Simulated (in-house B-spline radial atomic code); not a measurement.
The Np⁹⁺ ion; electrons: [Xe] 4f14 5d10 5f1 6s2 6p3 (open shells shared over both j by 2j + 1). The calculation used an in-house B-spline radial code at this level: Dirac-Coulomb BLYP, spherical fractional occupations, Fermi nucleus, basis-set limit.

```
Z = 93
electrons = 84.0
configuration = [Xe] 4f14 5d10 5f1 6s2 6p3
hamiltonian = dirac
method = b88,lyp
spin_polarised = False
nucleus = fermi
rms_radius = 5.743554869145866
mass_number = 237
atomic_mass = 237.04817164
speed_of_light = 137.035999084
```

Wanted: the number of electrons inside radius r (solid) and the radial density 4πr²ρ (dashed).

The count levels off at 84 electrons. Half of them lie within 0.304 bohr, 90 % within 1.00 bohr and 99 % within 1.89 bohr. The radial density has minima at 0.018, 0.073 and 0.21 bohr, where the count stands at 2.1, 10.9 and 30.3; these part the shells that the density resolves.

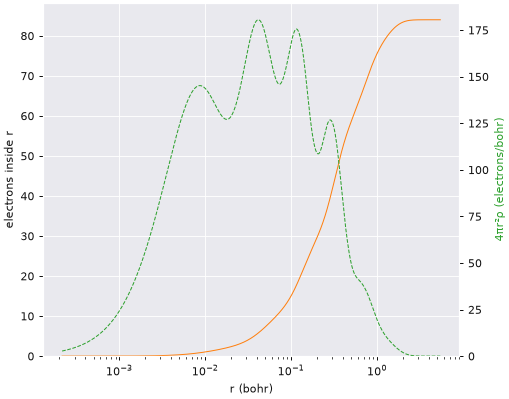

The run behind this took 2.5 s of wall time on one thread (processor not recorded).
